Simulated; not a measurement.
## Run report: CH$_{7}$FOSi, geometry relaxation (part 3 of 4)

The same run, continued: CH$_{7}$FOSi; RKS PBE0-D4/def2-TZVP. The geometry is a transition state displaced along its imaginary mode. The reaction was set up to form Si1–F7 and O2–H6 and to break Si1–O2 and H6–F7 (atoms counted from 1 in the order of the input); sticks are drawn by distance alone.

Geometry of the input (Å):
```
Si -0.2482  0.3249  -0.6851
O  0.9695  1.0528  0.7036
H  0.3284  -0.4723  -1.8000
H  -1.5935  0.9446  -0.7128
C  -0.6205  -1.1554  0.5272
H  1.2593  1.6050  0.1007
F  0.4145  1.7028  -1.3944
H  1.6973  0.4910  0.9947
H  0.2267  -1.8234  0.7460
H  -1.3671  -1.7984  0.0297
H  -1.0664  -0.8714  1.4904
```

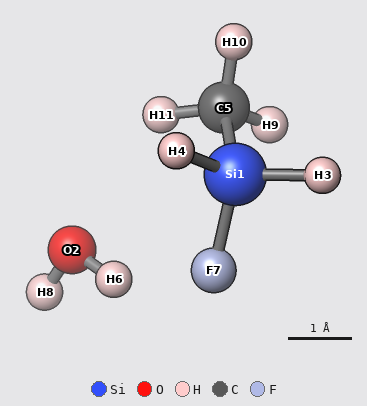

**Figure 1.** The geometry at step 34 of the log (ball-and-stick view, seen at a tilt; atoms are numbered from 1 in the order of the input).

### Trajectory as extended XYZ, continued
```
11
Properties=species:S:1:pos:R:3:forces:R:3 step=23 energy=-13788.13872
Si   -0.6710    0.0138   -1.1928    0.0038   0.0162   0.0051
O     1.2814    1.4431    1.6172    0.1774  -0.0491   0.0343
H    -0.7146   -0.6815   -2.5040   -0.0026   0.0024   0.0075
H    -1.8200    0.9457   -1.0760    0.0110  -0.0078  -0.0016
C    -0.5728   -1.1586    0.2335    0.0095  -0.0072   0.0049
H     1.3248    1.5090    0.6574   -0.0095  -0.0080   0.0066
F     0.6643    0.9280   -1.2116   -0.0077  -0.0059  -0.0011
H     2.1712    1.1973    1.8906   -0.1710   0.0543  -0.0431
H     0.2465   -1.8701    0.1034   -0.0167   0.0086   0.0006
H    -1.5054   -1.7237    0.3220    0.0154   0.0074   0.0036
H    -0.4042   -0.6030    1.1600   -0.0096  -0.0107  -0.0168
11
Properties=species:S:1:pos:R:3:forces:R:3 step=24 energy=-13788.13928
Si   -0.6698    0.0127   -1.1926   -0.0019   0.0157   0.0105
O     1.2712    1.4355    1.6167    0.2211  -0.0443   0.0438
H    -0.7324   -0.6752   -2.5069   -0.0042   0.0009   0.0054
H    -1.8049    0.9600   -1.0622    0.0114  -0.0119  -0.0028
C    -0.5746   -1.1672    0.2277    0.0220  -0.0168   0.0127
H     1.3298    1.4892    0.6568   -0.0073  -0.0059   0.0109
F     0.6772    0.9091   -1.2171   -0.0014  -0.0013   0.0027
H     2.1719    1.2633    1.9128   -0.2165   0.0469  -0.0616
H     0.2328   -1.8908    0.0849   -0.0310   0.0243   0.0063
H    -1.5144   -1.7193    0.3252    0.0216   0.0140   0.0027
H    -0.3868   -0.6173    1.1546   -0.0137  -0.0218  -0.0306
11
Properties=species:S:1:pos:R:3:forces:R:3 step=25 energy=-13788.14005
Si   -0.6701    0.0139   -1.1923   -0.0102   0.0030   0.0157
O     1.2684    1.4084    1.6127    0.1282  -0.0122   0.0322
H    -0.7356   -0.6727   -2.5067   -0.0032  -0.0052  -0.0001
H    -1.8039    0.9617   -1.0612    0.0027  -0.0026  -0.0003
C    -0.5751   -1.1663    0.2276    0.0085  -0.0123   0.0040
H     1.3371    1.4757    0.6549   -0.0174  -0.0069  -0.0191
F     0.6773    0.9085   -1.2187    0.0143   0.0113   0.0006
H     2.1725    1.2966    1.9197   -0.1120   0.0179  -0.0163
H     0.2324   -1.8889    0.0848   -0.0158   0.0115   0.0048
H    -1.5144   -1.7188    0.3237    0.0108   0.0070   0.0002
H    -0.3886   -0.6182    1.1552   -0.0059  -0.0115  -0.0219
11
Properties=species:S:1:pos:R:3:forces:R:3 step=26 energy=-13788.14040
Si   -0.6705    0.0166   -1.1890   -0.0150  -0.0024  -0.0044
O     1.2671    1.4157    1.6059    0.1523  -0.0230  -0.0577
H    -0.7439   -0.6647   -2.5056    0.0003  -0.0032  -0.0022
H    -1.7995    0.9682   -1.0513   -0.0017   0.0039   0.0043
C    -0.5771   -1.1719    0.2237    0.0031   0.0047  -0.0050
H     1.3552    1.4269    0.6453   -0.0233   0.0122   0.0841
F     0.6813    0.9050   -1.2163    0.0150  -0.0015   0.0058
H     2.1670    1.3517    1.9389   -0.1304   0.0149  -0.0305
H     0.2263   -1.8967    0.0762    0.0066  -0.0087  -0.0026
H    -1.5182   -1.7204    0.3186   -0.0052  -0.0016  -0.0003
H    -0.3875   -0.6305    1.1535   -0.0017   0.0047   0.0084
11
Properties=species:S:1:pos:R:3:forces:R:3 step=27 energy=-13788.14082
Si   -0.6696    0.0173   -1.1879    0.0022  -0.0149   0.0070
O     1.2664    1.3805    1.6044    0.1615   0.0101  -0.1083
H    -0.7463   -0.6635   -2.5048   -0.0032   0.0038  -0.0037
H    -1.7945    0.9733   -1.0466   -0.0005   0.0047  -0.0006
C    -0.5789   -1.1737    0.2228   -0.0071   0.0061  -0.0054
H     1.3566    1.4320    0.6445   -0.0377  -0.0107   0.1258
F     0.6863    0.9000   -1.2157    0.0039   0.0049  -0.0030
H     2.1677    1.3886    1.9392   -0.1237   0.0027  -0.0160
H     0.2224   -1.9004    0.0741    0.0077  -0.0062  -0.0023
H    -1.5217   -1.7196    0.3163   -0.0072  -0.0039  -0.0010
H    -0.3883   -0.6345    1.1536    0.0039   0.0034   0.0074
11
Properties=species:S:1:pos:R:3:forces:R:3 step=28 energy=-13788.14188
Si   -0.6696    0.0165   -1.1863   -0.0014   0.0398  -0.0099
O     1.2729    1.3535    1.5988   -0.0073  -0.0040  -0.0068
H    -0.7584   -0.6572   -2.5062   -0.0024  -0.0037   0.0015
H    -1.7857    0.9822   -1.0364   -0.0021  -0.0060  -0.0013
C    -0.5823   -1.1785    0.2194    0.0191  -0.0200   0.0127
H     1.3747    1.4048    0.6427    0.0035  -0.0006   0.0066
F     0.6910    0.8926   -1.2200    0.0033  -0.0117   0.0044
H     2.1556    1.4620    1.9572    0.0032   0.0064  -0.0010
H     0.2145   -1.9099    0.0656   -0.0055  -0.0028  -0.0039
H    -1.5285   -1.7188    0.3116   -0.0035  -0.0036   0.0041
H    -0.3842   -0.6470    1.1534   -0.0071   0.0062  -0.0064
11
Properties=species:S:1:pos:R:3:forces:R:3 step=29 energy=-13788.14212
Si   -0.6680    0.0217   -1.1813    0.0047  -0.0600  -0.0380
O     1.2727    1.3358    1.5921   -0.0006  -0.0010   0.0000
H    -0.7731   -0.6500   -2.5009   -0.0041   0.0140  -0.0151
H    -1.7751    0.9962   -1.0231    0.0117   0.0031   0.0124
C    -0.5827   -1.1867    0.2145   -0.0204   0.0250   0.0226
H     1.3886    1.3900    0.6379    0.0029  -0.0025  -0.0001
F     0.7047    0.8777   -1.2215   -0.0088   0.0071   0.0092
H     2.1373    1.5139    1.9664   -0.0020   0.0055   0.0011
H     0.2104   -1.9214    0.0591    0.0026   0.0150  -0.0110
H    -1.5311   -1.7235    0.3096    0.0040   0.0123  -0.0074
H    -0.3835   -0.6537    1.1471    0.0102  -0.0184   0.0263
11
Properties=species:S:1:pos:R:3:forces:R:3 step=30 energy=-13788.13731 accepted=F
Si   -0.6658    0.0214   -1.1798    0.0010  -0.0396  -0.0023
O     1.2786    1.2988    1.5837    0.6375   0.2367   0.3665
H    -0.7934   -0.6355   -2.5054    0.0014   0.0091  -0.0011
H    -1.7583    1.0093   -1.0011    0.0165   0.0038   0.0006
C    -0.5857   -1.1946    0.2105   -0.0302   0.0135  -0.0011
H     1.4124    1.3601    0.6329    0.0188   0.0029  -0.0333
F     0.7192    0.8578   -1.2236   -0.0173   0.0040  -0.0056
H     2.1103    1.6102    1.9839   -0.6564  -0.2383  -0.3287
H     0.2002   -1.9352    0.0465    0.0004   0.0112  -0.0014
H    -1.5389   -1.7233    0.3068    0.0126   0.0122  -0.0101
H    -0.3786   -0.6689    1.1455    0.0158  -0.0155   0.0164
11
Properties=species:S:1:pos:R:3:forces:R:3 step=31 energy=-13788.14297
Si   -0.6668    0.0187   -1.1828   -0.0055   0.0010   0.0049
O     1.2761    1.3195    1.5913    0.0231   0.0032   0.0076
H    -0.7858   -0.6444   -2.5059    0.0032   0.0007   0.0015
H    -1.7640    1.0022   -1.0130   -0.0025   0.0023   0.0007
C    -0.5839   -1.1889    0.2139    0.0023   0.0048  -0.0034
H     1.4003    1.3741    0.6382    0.0008  -0.0019   0.0012
F     0.7099    0.8681   -1.2259    0.0051  -0.0026  -0.0008
H     2.1213    1.5612    1.9754   -0.0249  -0.0005  -0.0104
H     0.2043   -1.9271    0.0499   -0.0040  -0.0036  -0.0009
H    -1.5356   -1.7192    0.3091    0.0014  -0.0027   0.0001
H    -0.3757   -0.6643    1.1495    0.0010  -0.0006  -0.0004
11
Properties=species:S:1:pos:R:3:forces:R:3 step=32 energy=-13788.13973 accepted=F
Si   -0.6655    0.0188   -1.1814    0.0014   0.0297   0.0255
O     1.2861    1.2770    1.5887    0.5318   0.2459   0.2686
H    -0.8041   -0.6361   -2.5072    0.0028  -0.0020   0.0148
H    -1.7468    1.0174   -0.9976   -0.0079  -0.0028  -0.0053
C    -0.5856   -1.1939    0.2112    0.0195  -0.0061  -0.0135
H     1.4184    1.3468    0.6376    0.0012  -0.0047  -0.0088
F     0.7212    0.8516   -1.2321    0.0085  -0.0044  -0.0061
H     2.0884    1.6524    1.9878   -0.5336  -0.2415  -0.2630
H     0.1926   -1.9399    0.0337   -0.0117  -0.0085   0.0049
H    -1.5428   -1.7134    0.3090   -0.0015  -0.0108   0.0085
H    -0.3618   -0.6808    1.1501   -0.0106   0.0051  -0.0257
11
Properties=species:S:1:pos:R:3:forces:R:3 step=33 energy=-13788.14350
Si   -0.6653    0.0210   -1.1795   -0.0029   0.0028   0.0022
O     1.2784    1.2972    1.5853    0.0203   0.0042   0.0131
H    -0.7930   -0.6380   -2.5036   -0.0005  -0.0004  -0.0019
H    -1.7546    1.0122   -1.0035   -0.0018   0.0009   0.0010
C    -0.5839   -1.1909    0.2130   -0.0015  -0.0064   0.0012
H     1.4099    1.3560    0.6335    0.0003  -0.0021  -0.0050
F     0.7176    0.8602   -1.2263    0.0057   0.0012  -0.0033
H     2.0979    1.6040    1.9780   -0.0196   0.0003  -0.0059
H     0.1998   -1.9325    0.0430    0.0003  -0.0035  -0.0014
H    -1.5372   -1.7179    0.3102   -0.0024   0.0000  -0.0017
H    -0.3695   -0.6715    1.1499    0.0020   0.0030   0.0017
11
Properties=species:S:1:pos:R:3:forces:R:3 step=34 energy=-13788.14372
Si   -0.6644    0.0222   -1.1776   -0.0004   0.0027  -0.0018
O     1.2874    1.2749    1.5844    0.1596   0.0726   0.0735
H    -0.7995   -0.6327   -2.5031   -0.0014  -0.0001  -0.0019
H    -1.7479    1.0190   -0.9964    0.0006   0.0006   0.0016
C    -0.5854   -1.1939    0.2111   -0.0007  -0.0099   0.0023
H     1.4181    1.3417    0.6329    0.0003  -0.0043   0.0029
F     0.7234    0.8534   -1.2269    0.0010   0.0017  -0.0024
H     2.0807    1.6496    1.9802   -0.1583  -0.0663  -0.0744
H     0.1944   -1.9387    0.0367    0.0006  -0.0010  -0.0006
H    -1.5406   -1.7171    0.3095   -0.0028   0.0028  -0.0019
H    -0.3659   -0.6783    1.1490    0.0016   0.0012   0.0027
11
Properties=species:S:1:pos:R:3:forces:R:3 step=35 energy=-13788.14427
Si   -0.6642    0.0226   -1.1769    0.0011   0.0052   0.0030
O     1.3001    1.2573    1.5860    0.1518   0.0822   0.0724
H    -0.8043   -0.6284   -2.5038   -0.0015  -0.0001   0.0001
H    -1.7436    1.0228   -0.9906    0.0005   0.0005  -0.0001
C    -0.5871   -1.1968    0.2092    0.0020  -0.0078  -0.0013
H     1.4280    1.3283    0.6345   -0.0018  -0.0060  -0.0040
F     0.7265    0.8489   -1.2267    0.0007   0.0011  -0.0026
H     2.0636    1.6903    1.9807   -0.1496  -0.0757  -0.0686
H     0.1887   -1.9449    0.0311   -0.0011  -0.0011   0.0005
H    -1.5448   -1.7154    0.3085   -0.0015   0.0017   0.0001
H    -0.3629   -0.6845    1.1479   -0.0006  -0.0001   0.0005
11
Properties=species:S:1:pos:R:3:forces:R:3 step=36 energy=-13788.14377 accepted=F
Si   -0.6655    0.0285   -1.1727   -0.0163  -0.1111  -0.0528
O     1.3472    1.2077    1.5851   -0.1982  -0.1744  -0.0546
H    -0.8158   -0.6209   -2.5002   -0.0073   0.0165   0.0021
H    -1.7386    1.0344   -0.9843   -0.0017   0.0037   0.0264
C    -0.5870   -1.2040    0.2036   -0.0544   0.1407   0.0812
H     1.4535    1.2898    0.6313    0.0742   0.0558   0.0725
F     0.7296    0.8430   -1.2307    0.0463   0.0413   0.0179
H     2.0008    1.7759    1.9888    0.1238   0.1182  -0.0273
H     0.1854   -1.9532    0.0254   -0.0004  -0.0438  -0.0308
H    -1.5521   -1.7081    0.3105    0.0312  -0.0300  -0.0218
H    -0.3573   -0.6931    1.1430    0.0028  -0.0170  -0.0128
11
Properties=species:S:1:pos:R:3:forces:R:3 step=37 energy=-13788.14521
Si   -0.6639    0.0245   -1.1753   -0.0060  -0.0190  -0.0020
O     1.3203    1.2294    1.5838    0.0366   0.0225   0.0348
H    -0.8094   -0.6238   -2.5032   -0.0014   0.0032   0.0021
H    -1.7402    1.0272   -0.9853   -0.0002   0.0022   0.0037
C    -0.5876   -1.1991    0.2077   -0.0087   0.0266   0.0147
H     1.4420    1.3121    0.6324    0.0144   0.0029   0.0051
F     0.7287    0.8465   -1.2275    0.0115   0.0093  -0.0010
H     2.0333    1.7331    1.9833   -0.0508  -0.0254  -0.0410
H     0.1857   -1.9489    0.0283   -0.0014  -0.0112  -0.0052
H    -1.5481   -1.7124    0.3087    0.0054  -0.0068  -0.0053
H    -0.3607   -0.6886    1.1470    0.0005  -0.0044  -0.0059
11
Properties=species:S:1:pos:R:3:forces:R:3 step=38 energy=-13788.14603
Si   -0.6622    0.0259   -1.1738   -0.0049  -0.0045  -0.0068
O     1.3301    1.2108    1.5822    0.0177   0.0084   0.0118
H    -0.8237   -0.6195   -2.5012   -0.0006   0.0014   0.0009
H    -1.7303    1.0358   -0.9740    0.0035   0.0026   0.0029
C    -0.5865   -1.2004    0.2066    0.0051   0.0045   0.0023
H     1.4636    1.2950    0.6327    0.0013  -0.0021  -0.0055
F     0.7359    0.8382   -1.2375    0.0022  -0.0007   0.0086
H     1.9935    1.7726    1.9879   -0.0214  -0.0065  -0.0126
H     0.1805   -1.9556    0.0212   -0.0031  -0.0011  -0.0023
H    -1.5493   -1.7089    0.3100    0.0022   0.0011  -0.0011
H    -0.3516   -0.6938    1.1457   -0.0020  -0.0031   0.0018
11
Properties=species:S:1:pos:R:3:forces:R:3 step=39 energy=-13788.14480 accepted=F
Si   -0.6605    0.0280   -1.1708    0.0204   0.0040   0.0117
O     1.3586    1.1718    1.5791    0.3019   0.3425   0.1878
H    -0.8360   -0.6123   -2.4990   -0.0049   0.0057   0.0022
H    -1.7160    1.0491   -0.9592    0.0019  -0.0032  -0.0034
C    -0.5862   -1.2028    0.2054   -0.0068  -0.0132  -0.0056
H     1.4793    1.2785    0.6297   -0.0071  -0.0207  -0.0028
F     0.7455    0.8266   -1.2398   -0.0048   0.0031  -0.0017
H     1.9386    1.8322    1.9854   -0.2961  -0.3233  -0.1899
H     0.1742   -1.9634    0.0132   -0.0067   0.0071   0.0006
H    -1.5523   -1.7049    0.3094    0.0000  -0.0042   0.0024
H    -0.3452   -0.7029    1.1464    0.0024   0.0022  -0.0013
11
Properties=species:S:1:pos:R:3:forces:R:3 step=40 energy=-13788.14665
Si   -0.6605    0.0279   -1.1712   -0.0017  -0.0007  -0.0027
O     1.3426    1.1934    1.5803    0.0163   0.0088   0.0061
H    -0.8282   -0.6140   -2.4996    0.0011   0.0026   0.0016
H    -1.7236    1.0421   -0.9665    0.0028   0.0026   0.0019
C    -0.5865   -1.2015    0.2065    0.0039   0.0001  -0.0004
H     1.4709    1.2801    0.6302    0.0003  -0.0034  -0.0018
F     0.7411    0.8347   -1.2360   -0.0026  -0.0043   0.0038
H     1.9660    1.8018    1.9819   -0.0178  -0.0047  -0.0082
H     0.1786   -1.9581    0.0185   -0.0030  -0.0001  -0.0011
H    -1.5503   -1.7083    0.3090    0.0019   0.0015  -0.0010
H    -0.3501   -0.6980    1.1468   -0.0012  -0.0023   0.0017
11
Properties=species:S:1:pos:R:3:forces:R:3 step=41 energy=-13788.14712
Si   -0.6594    0.0294   -1.1688    0.0057  -0.0023  -0.0013
O     1.3599    1.1754    1.5790    0.0697   0.0749   0.0460
H    -0.8318   -0.6090   -2.4983   -0.0006   0.0034   0.0021
H    -1.7176    1.0480   -0.9600    0.0015   0.0016   0.0021
C    -0.5871   -1.2032    0.2060   -0.0016   0.0014   0.0004
H     1.4774    1.2696    0.6281    0.0035  -0.0046  -0.0002
F     0.7454    0.8306   -1.2345   -0.0040  -0.0020   0.0012
H     1.9388    1.8310    1.9771   -0.0737  -0.0701  -0.0485
H     0.1759   -1.9612    0.0157   -0.0018  -0.0004  -0.0016
H    -1.5521   -1.7079    0.3079    0.0013  -0.0001  -0.0006
H    -0.3492   -0.7026    1.1476   -0.0001  -0.0018   0.0004
11
Properties=species:S:1:pos:R:3:forces:R:3 step=42 energy=-13788.14737
Si   -0.6576    0.0316   -1.1651    0.0067   0.0063   0.0049
O     1.3799    1.1584    1.5782    0.1507   0.2017   0.1124
H    -0.8384   -0.6002   -2.4966   -0.0010   0.0019   0.0024
H    -1.7088    1.0559   -0.9484    0.0021   0.0005   0.0005
C    -0.5882   -1.2063    0.2049    0.0013  -0.0052  -0.0033
H     1.4971    1.2472    0.6267   -0.0010  -0.0040  -0.0034
F     0.7517    0.8247   -1.2325   -0.0036  -0.0045  -0.0034
H     1.8949    1.8739    1.9686   -0.1521  -0.1973  -0.1100
H     0.1702   -1.9677    0.0092   -0.0019   0.0003  -0.0001
H    -1.5554   -1.7066    0.3071    0.0002   0.0002   0.0009
H    -0.3452   -0.7110    1.1480   -0.0014   0.0001  -0.0009
11
Properties=species:S:1:pos:R:3:forces:R:3 step=43 energy=-13788.14868
Si   -0.6512    0.0388   -1.1560   -0.0134  -0.0576  -0.0419
O     1.4196    1.1271    1.5776   -0.0147  -0.0188  -0.0910
H    -0.8492   -0.5861   -2.4874   -0.0060   0.0041  -0.0156
H    -1.6900    1.0733   -0.9309    0.0049   0.0108   0.0178
C    -0.5862   -1.2098    0.2042   -0.0116   0.0334   0.0180
H     1.5031    1.2203    0.6218    0.0043  -0.0229   0.0545
F     0.7672    0.8130   -1.2338    0.0106   0.0203   0.0144
H     1.8147    1.9188    1.9448    0.0147   0.0445   0.0344
H     0.1665   -1.9753    0.0037    0.0049   0.0033  -0.0037
H    -1.5564   -1.7034    0.3090   -0.0020   0.0017  -0.0053
H    -0.3381   -0.7166    1.1468    0.0083  -0.0189   0.0185
11
Properties=species:S:1:pos:R:3:forces:R:3 step=44 energy=-13788.14994
Si   -0.6462    0.0381   -1.1538   -0.0044   0.0110   0.0045
O     1.4165    1.1342    1.5793   -0.0026  -0.0068   0.0068
H    -0.8760   -0.5723   -2.4878    0.0016   0.0011   0.0046
H    -1.6611    1.0912   -0.9028    0.0028  -0.0034  -0.0002
C    -0.5843   -1.2159    0.2018    0.0073   0.0144   0.0059
H     1.5371    1.1950    0.6263    0.0029   0.0040  -0.0130
F     0.7840    0.7901   -1.2443    0.0044  -0.0043   0.0021
H     1.7529    1.9596    1.9332   -0.0034   0.0051  -0.0011
H     0.1587   -1.9878   -0.0097   -0.0051  -0.0137  -0.0056
H    -1.5596   -1.6984    0.3110    0.0006  -0.0092  -0.0012
H    -0.3216   -0.7338    1.1465   -0.0041   0.0018  -0.0027
```

Time and hardware: the PBE0-D4/def2-TZVP run behind this (11 atoms in its input) needed 1.9 min of wall time on 4 threads of Arm Neoverse V1. The command was `dft run in.yaml --threads 4 --pin off --events-out ev --progress --plain --max-ram 9574MiB`. The host was shared, and the program was a development build.
